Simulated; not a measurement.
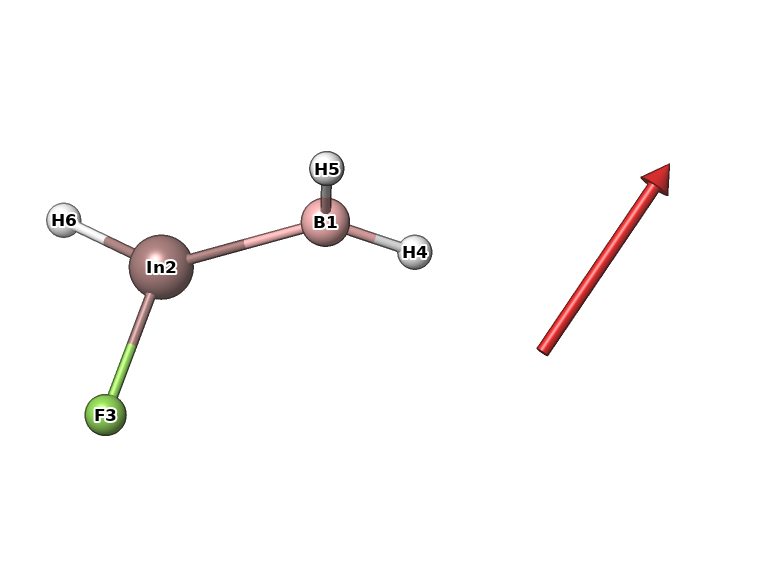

The arrow beside the molecule shows the direction of the dipole moment, from the negative to the positive end (its length means nothing). The computed structure is the end point of a PBE-D4/def2-SVP optimisation. No frequency run is at hand to confirm it as a minimum. Method: RKS PBE-D4/def2-SVP, core potentials on In.

Estimate the dipole moment.

Answer. 3.19 D; it points from the side of F3 to the side of H4, H5 (the outermost atoms at the two ends).

Cost: the run behind this (6 atoms in its input) took 9.5 s of wall time on 2 threads of Arm Neoverse V2. The host was shared with other jobs. The program was a development build.
